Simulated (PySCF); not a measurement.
**RaS: single-point calculation**

The run: single-point calculation of RaS. Method and program: UHF/jorge-dzp-dkh, tda (PySCF 2.14.0).

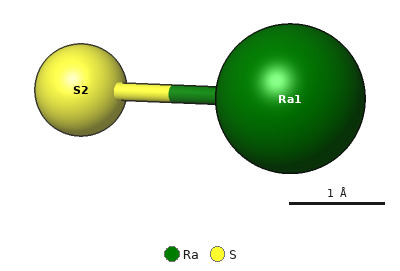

*The structure (ball-and-stick view, seen at a tilt; atoms are numbered from 1 in the order of the input). Sticks mark near contacts.*

## The input
```python
from pyscf import gto, scf, tdscf

mol = gto.M(
    atom='Ra 0 0 0; S 0 0 2.655',
    basis='jorge-dzp-dkh',
    charge=0,
    spin=0,
    verbose=4,
)
mf = scf.UHF(mol)
mf = mf.sfx2c1e()
mf.max_cycle = 200
mf.kernel()
td = tdscf.TDA(mf)
td.nstates = 4
td.kernel()
td.analyze()
mf.dip_moment()
print('orbital energies (hartree):', [e[max(0, n-3):n+3].round(4) for e, n in zip(mf.mo_energy, mol.nelec)])
```

Run as:
```bash
OMP_NUM_THREADS=1 python input.py
```

## What the program printed
```
PySCF version 2.14.0

[INPUT] verbose = 4
[INPUT] num. atoms = 2
[INPUT] num. electrons = 104
[INPUT] charge = 0
[INPUT] spin (= nelec alpha-beta = 2S) = 0
[INPUT] symmetry False subgroup None
[INPUT] Mole.unit = angstrom
[INPUT] Symbol           X                Y                Z      unit          X                Y                Z       unit  Magmom
[INPUT]  1 Ra     0.000000000000   0.000000000000   0.000000000000 AA    0.000000000000   0.000000000000   0.000000000000 Bohr   0.0
[INPUT]  2 S      0.000000000000   0.000000000000   2.655000000000 AA    0.000000000000   0.000000000000   5.017222860720 Bohr   0.0

nuclear repulsion = 280.633338220475
number of shells = 32
number of NR pGTOs = 187
number of NR cGTOs = 78
basis = jorge-dzp-dkh
ecp = {}

******** <class 'pyscf.x2c.sfx2c1e.sfX2C1eUHF'> ********
method = sfX2C1eUHF
initial guess = minao
damping factor = 0
level_shift factor = 0
DIIS = <class 'pyscf.scf.diis.CDIIS'>
diis_start_cycle = 1
diis_space = 8
diis_damp = 0
SCF conv_tol = 1e-09
SCF conv_tol_grad = None
SCF max_cycles = 200
direct_scf = True
direct_scf_tol = 1e-13
number electrons alpha = 52  beta = 52

******** <class 'pyscf.x2c.sfx2c1e.SpinFreeX2CHelper'> ********
approx = 1e
xuncontract = 1
Set gradient conv threshold to 3.16228e-05
init E= -25354.3082808262
  alpha nocc = 52  HOMO = -0.377743678559176  LUMO = -0.17344363612138
  beta  nocc = 52  HOMO = -0.376018152295001  LUMO = -0.17344363612138
  HOMO = -0.376018152295  LUMO = -0.173443636121  gap/eV = 5.51233
cycle= 1 E= -25360.3105818441  delta_E=   -6  |g|= 0.421  |ddm|=  3.3
  alpha nocc = 52  HOMO = -0.0686257511322755  LUMO = 0.00376970222915851
  beta  nocc = 52  HOMO = -0.0686188491263398  LUMO = 0.00376970222915851
  HOMO = -0.0686188491263  LUMO = 0.00376970222916  gap/eV = 1.96979
cycle= 2 E= -25360.352135195  delta_E= -0.0416  |g|= 0.347  |ddm|= 1.72
  alpha nocc = 52  HOMO = -0.19495025673522  LUMO = 0.000716206127577834
  beta  nocc = 52  HOMO = -0.202254065001717  LUMO = 0.000716206127577834
  HOMO = -0.194950256735  LUMO = 0.000716206127578  gap/eV = 5.32436
cycle= 3 E= -25360.4426275539  delta_E= -0.0905  |g|= 0.0418  |ddm|= 1.02
  alpha nocc = 52  HOMO = -0.199471551615053  LUMO = 0.00407934494139184
  beta  nocc = 52  HOMO = -0.206257588074429  LUMO = 0.00407934494139184
  HOMO = -0.199471551615  LUMO = 0.00407934494139  gap/eV = 5.53890
cycle= 4 E= -25360.4446810193  delta_E= -0.00205  |g|= 0.0132  |ddm|= 0.117
  alpha nocc = 52  HOMO = -0.199997759983474  LUMO = 0.00674974562635278
  beta  nocc = 52  HOMO = -0.206574706227846  LUMO = 0.00674974562635278
  HOMO = -0.199997759983  LUMO = 0.00674974562635  gap/eV = 5.62589
cycle= 5 E= -25360.445387421  delta_E= -0.000706  |g|= 0.00731  |ddm|= 0.113
  alpha nocc = 52  HOMO = -0.199857519221085  LUMO = 0.00699808222973797
  beta  nocc = 52  HOMO = -0.205767477616603  LUMO = 0.00699808222973797
  HOMO = -0.199857519221  LUMO = 0.00699808222974  gap/eV = 5.62883
cycle= 6 E= -25360.4457472788  delta_E= -0.00036  |g|= 0.00399  |ddm|= 0.0922
  alpha nocc = 52  HOMO = -0.19984241546533  LUMO = 0.00722358598686457
  beta  nocc = 52  HOMO = -0.204345885544066  LUMO = 0.00722358598686457
  HOMO = -0.199842415465  LUMO = 0.00722358598686  gap/eV = 5.63455
cycle= 7 E= -25360.4459001704  delta_E= -0.000153  |g|= 0.000913  |ddm|= 0.0978
  alpha nocc = 52  HOMO = -0.200054230709912  LUMO = 0.007130709392424
  beta  nocc = 52  HOMO = -0.203940181203526  LUMO = 0.007130709392424
  HOMO = -0.20005423071  LUMO = 0.00713070939242  gap/eV = 5.63779
cycle= 8 E= -25360.4459062866  delta_E= -6.12e-06  |g|= 0.000568  |ddm|= 0.0159
  alpha nocc = 52  HOMO = -0.200312083233336  LUMO = 0.00715938447201614
  beta  nocc = 52  HOMO = -0.203551508206991  LUMO = 0.00715938447201614
  HOMO = -0.200312083233  LUMO = 0.00715938447202  gap/eV = 5.64559
cycle= 9 E= -25360.4459089603  delta_E= -2.67e-06  |g|= 0.000453  |ddm|= 0.00823
  alpha nocc = 52  HOMO = -0.201095482138242  LUMO = 0.00716548824909768
  beta  nocc = 52  HOMO = -0.202733455624015  LUMO = 0.00716548824909768
  HOMO = -0.201095482138  LUMO = 0.0071654882491  gap/eV = 5.66707
cycle= 10 E= -25360.4459133447  delta_E= -4.38e-06  |g|= 0.000243  |ddm|= 0.0186
  alpha nocc = 52  HOMO = -0.201818939337695  LUMO = 0.00719184186353372
  beta  nocc = 52  HOMO = -0.20199471770842  LUMO = 0.00719184186353372
  HOMO = -0.201818939338  LUMO = 0.00719184186353  gap/eV = 5.68747
cycle= 11 E= -25360.4459148856  delta_E= -1.54e-06  |g|= 7.83e-05  |ddm|= 0.017
  alpha nocc = 52  HOMO = -0.20187292559255  LUMO = 0.00718142696553192
  beta  nocc = 52  HOMO = -0.201954885657124  LUMO = 0.00718142696553192
  HOMO = -0.201872925593  LUMO = 0.00718142696553  gap/eV = 5.68866
cycle= 12 E= -25360.4459149236  delta_E= -3.8e-08  |g|= 3.85e-05  |ddm|= 0.00164
  alpha nocc = 52  HOMO = -0.201919834203032  LUMO = 0.00718300599561417
  beta  nocc = 52  HOMO = -0.20190957015642  LUMO = 0.00718300599561417
  HOMO = -0.201909570156  LUMO = 0.00718300599561  gap/eV = 5.68970
cycle= 13 E= -25360.4459149344  delta_E= -1.08e-08  |g|= 1.41e-05  |ddm|= 0.00111
  alpha nocc = 52  HOMO = -0.201919113603417  LUMO = 0.00718327211005354
  beta  nocc = 52  HOMO = -0.20191062690217  LUMO = 0.00718327211005354
  HOMO = -0.201910626902  LUMO = 0.00718327211005  gap/eV = 5.68973
cycle= 14 E= -25360.4459149354  delta_E= -9.39e-10  |g|= 4.24e-06  |ddm|= 0.000105
  alpha nocc = 52  HOMO = -0.201918379897099  LUMO = 0.00718309957505392
  beta  nocc = 52  HOMO = -0.201910547582315  LUMO = 0.00718309957505392
  HOMO = -0.201910547582  LUMO = 0.00718309957505  gap/eV = 5.68973
```

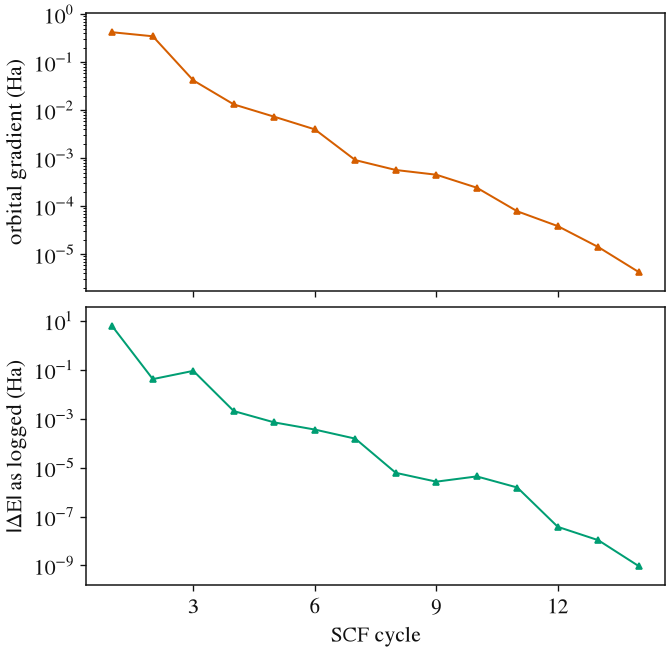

*Convergence of the self-consistent field: orbital gradient and size of the energy change against the SCF cycle.*

The residual falls at every step.

```
Extra cycle  E= -25360.4459149354  delta_E= -8e-11  |g|= 2.87e-06  |ddm|= 2.23e-05
converged SCF energy = -25360.4459149354  <S^2> = 4.1989097e-09  2S+1 = 1

******** <class 'pyscf.tdscf.uhf.TDA'> for <class 'pyscf.x2c.sfx2c1e.sfX2C1eUHF'> ********
nstates = 4
deg_eia_thresh = 1.000e-03
wfnsym = None
conv_tol = 1e-05
eigh lindep = 1e-12
eigh level_shift = 0
eigh max_cycle = 100

Excitation energies (eV)
[1.18930039 1.39769365 1.39769365 1.5634262 ]

** Excitation energies and oscillator strengths **
Excited State   1:      1.18930 eV   1042.50 nm  f=0.0000
      52a ->   53a      0.70335
      52b ->   53b     -0.70371
Excited State   2:      1.39769 eV    887.06 nm  f=0.0000
      51a ->   53a     -0.70400
      51b ->   53b      0.70437
Excited State   3:      1.39769 eV    887.06 nm  f=0.0000
      50a ->   53a      0.70400
      50b ->   53b     -0.70437
Excited State   4:      1.56343 eV    793.03 nm  f=0.0050
      51a ->   53a      0.70561
      51b ->   53b      0.70529

** Transition electric dipole moments (AU) **
state          X           Y           Z        Dip. S.      Osc.
  1         0.0000      0.0000     -0.0004      0.0000      0.0000
  2         0.0001     -0.0001      0.0000      0.0000      0.0000
  3        -0.0001     -0.0001      0.0000      0.0000      0.0000
  4         0.2877     -0.2209      0.0000      0.1316      0.0050

** Transition velocity dipole moments (imaginary part, AU) **
state          X           Y           Z        Dip. S.      Osc.
  1         0.0000      0.0000     -0.0000      0.0000      0.0000
  2         0.0000     -0.0000     -0.0000      0.0000      0.0000
  3        -0.0000     -0.0000     -0.0000      0.0000      0.0000
  4         0.0621     -0.0477      0.0000      0.0061      0.0712

** Transition magnetic dipole moments (imaginary part, AU) **
state          X           Y           Z
  1         0.0000     -0.0000     -0.0000
  2        -0.0001     -0.0001      0.0000
  3        -0.0001      0.0001     -0.0000
  4        -0.3386     -0.4410      0.0000
Dipole moment(X, Y, Z, Debye):  0.00000,  0.00000, -14.91165
orbital energies (hartree): [array([-0.2053, -0.2053, -0.2019,  0.0072,  0.1704,  0.1704]), array([-0.2053, -0.2053, -0.2019,  0.0072,  0.1704,  0.1704])]
```

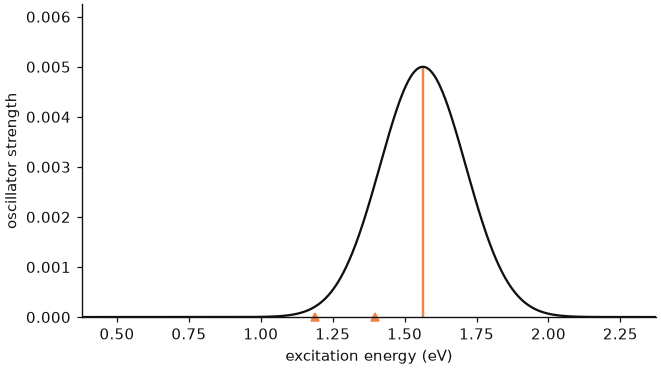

*Computed excitations as sticks (degenerate states added up, dark ones marked on the axis), with a Gaussian envelope of 0.35 eV full width at half maximum, scaled to the tallest.*

Of the 4 states the lowest lies at 1.19 eV (f = 0.000); the strongest line is at 1.56 eV, or 793 nm (f = 0.005).

## Key numbers

- outcome: converged
- SCF energy: −25360.445915 hartree
- dipole moment: 14.91 D
- hardware: 1 CPU thread, shared host
- wall time: 9.4 s

Hardware: one thread of Arm Neoverse V1. The machine was shared with other jobs.
